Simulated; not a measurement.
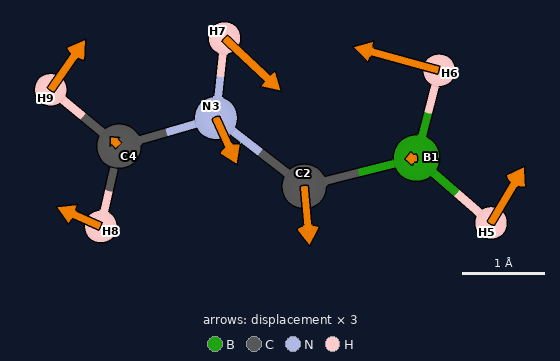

This is a relaxation of C2H5BN (charge −1). The starting structure is drawn; orange arrows show the displacements, 3 times their true length. The two geometries are superimposed by the best rigid fit.

Style: ball-and-stick. Shown at a tilt.



Level of theory: RKS PBE-D4/def2-SVPD. (force threshold 0.03 eV/Å; at most 250 steps)

> What did the optimiser do to the structure, and how much energy did it gain?

After 6 accepted moves (8 points after the start) the energy has fallen by 10.9 kcal/mol. Largest force component: 4 eV/Å at the start, 0.0057 eV/Å at the end. The line search rejected the trial steps at points 3, 6 of the run, counted from 0. H6 moves most after the best rigid fit: 0.37 Å. By element the largest moves are H 0.37 Å, C 0.27 Å, N 0.23 Å, B 0.06 Å. Near-neighbour distances that change, for instance: N3–C4 1.281 → 1.342 Å, B1–H6 1.214 → 1.264 Å, N3–H7 1.020 → 1.065 Å, B1–C2 1.465 → 1.498 Å. Among the angles between lasting bonds that change: B1–C2–N3 124.1° → 110.5°, C2–N3–C4 122.0° → 130.7°, H8–C4–H9 117.5° → 123.4°. Cost: 19 s on 2 threads of Arm Neoverse V1, with other jobs on the host.
